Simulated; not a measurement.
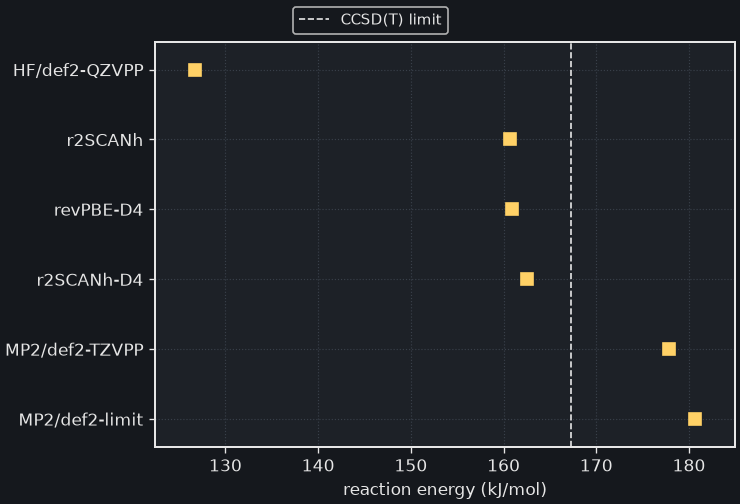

Electronic reaction energy of C₂H₈AlB (CB[CH2][AlH2]) + HF (F) → CH₄AlF (F[CH2][AlH2]) + CH₅B (BC) (SMILES in brackets) at several levels (functionals in def2-TZVPP unless a basis is named), isolated molecules at PBE0-D4 triple-zeta geometries, minima by their frequencies, no zero-point or thermal terms. The line is frozen-core CCSD(T) at the basis limit (MP2 extrapolated from triple and quadruple zeta, plus CCSD(T) less MP2 in a smaller set). No dispersion term is added to r2SCANh. The distance of MP2/def2-TZVPP to the limit includes basis error.

**What do zero-point energy and temperature add?**

Zero-point change −2.0 kJ/mol; at 298.15 K and 1 bar the CCSD(T) limit plus thermal terms gives an enthalpy of reaction of 162.9 and a free energy of 157.9 kJ/mol (harmonic PBE0-D4 modes, ideal gas).

**Give the values.**

```csv
level,kJ/mol,less CCSD(T) limit
HF/def2-QZVPP,126.7,−40.5
r2SCANh,160.7,−6.6
revPBE-D4,160.9,−6.3
r2SCANh-D4,162.6,−4.7
MP2/def2-TZVPP,177.8,10.6
MP2/def2-limit,180.7,13.4
CCSD(T) limit,167.3,0.0
```

Caveats: one conformer of each flexible molecule.
